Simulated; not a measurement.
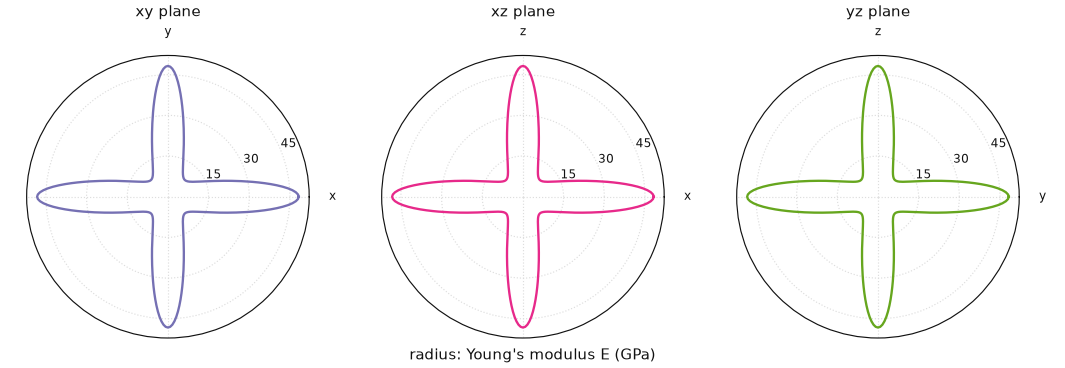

The picture above shows the Young's modulus as a function of direction in the xy, xz and yz planes for AcI₃, space group Pm-3m (No. 221) (cell built by us, not taken from a database).

The given structure:
```xyz
4
Lattice="6.5105 0.0000 0.0000 0.0000 6.5105 0.0000 0.0000 0.0000 6.5105" Properties=species:S:1:pos:R:3 pbc="T T T"
Ac    0.0000    0.0000    0.0000
I     3.2552    0.0000    0.0000
I     0.0000    0.0000    3.2552
I     0.0000    3.2552    0.0000
```

Computed with an electronic-structure code: plane-wave density functional theory, PAW datasets, Gaussian smearing 0.05 eV: elastic constants from the stress of strained cells with relaxed atoms, Voigt order in the Cartesian frame of the cell vectors, engineering shear strains. Level: PBE, no spin polarisation.

PAW set soft_2; wave cutoff 600 eV; k mesh 6×6×6; symmetry use detected.

**Between which limits does E lie over all directions?**

Over all directions E runs from 6.9 to 48.2 GPa, a ratio of 7.0, a strong anisotropy; the crystal is close to a mechanical instability, so the softest values aren't well resolved.

**What is E along the Cartesian axes and along their diagonal?**

E is 48.2 GPa along x, y and z alike, and 6.9 GPa along the body diagonal x + y + z.

Cost: the PBE elastic-constant run behind this (4 atoms in its input) took 3.2 min of wall time on 2 threads (processor not recorded). The program was a development build.
